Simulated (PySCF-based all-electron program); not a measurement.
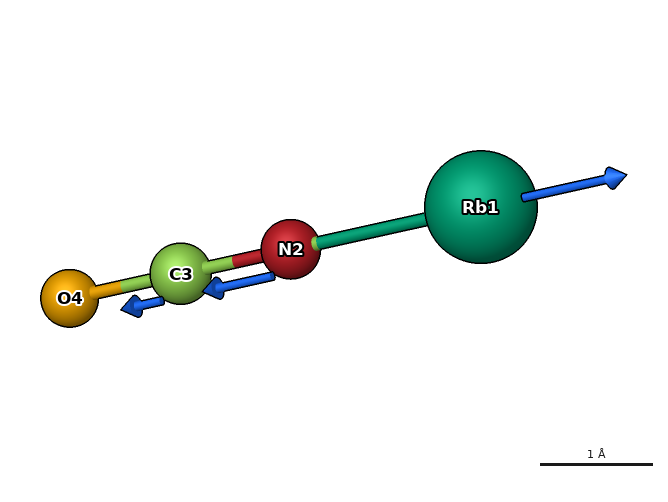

Arrows show the forces on the atoms, 0.2 Å of arrow for 1 eV/Å; forces under a tenth of the largest aren't drawn. Level of theory: PBE, all-electron, scalar-relativistic (Koelling-Harmon), large uncontracted Gaussian sets (PySCF-based all-electron program).

> On which atom is the force largest, and how large is it?

On Rb1: 5.67 eV/Å.

> Along which bond is the force strongest?

Rb1–N2, now 2.064 Å: the forces push its atoms apart, so a first step downhill lengthens it.

List the force components in the frame of the picture (x right, y up, z towards the viewer), in eV/Å.

| atom | Fx | Fy | Fz |
| --- | --- | --- | --- |
| Rb1 | 4.69 | 1.04 | 3.01 |
| N2 | −3.22 | −0.72 | −2.07 |
| C3 | −1.91 | −0.42 | −1.22 |
| O4 | 0.44 | 0.10 | 0.28 |
